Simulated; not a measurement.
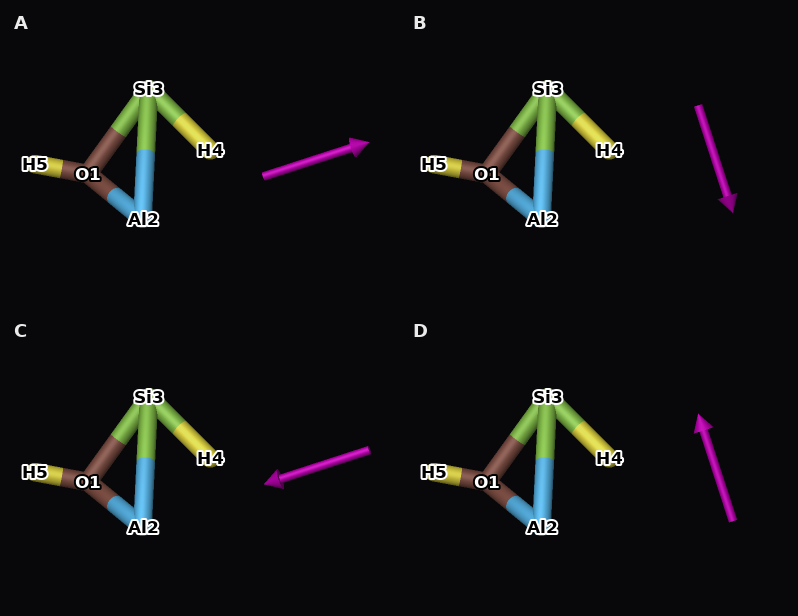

The same molecule four times, each with an arrow. The species is neutral and a spin doublet. Computed geometry: PBE-D4/def2-SVP optimisation. No frequency run is at hand to confirm it as a minimum. Level of theory: UKS PBE-D4/def2-SVP.

Question: Which arrow points along the dipole moment, from the negative to the positive end?

Answer: C. The dipole moment is 1.82 D; it points from the side of H4 to the side of H5 (the outermost atoms at the two ends).

Timing: the run behind this (5 atoms in its input) took 35 s of wall time on 2 threads of Arm Neoverse V2. The host was shared with other jobs. The program was a development build.
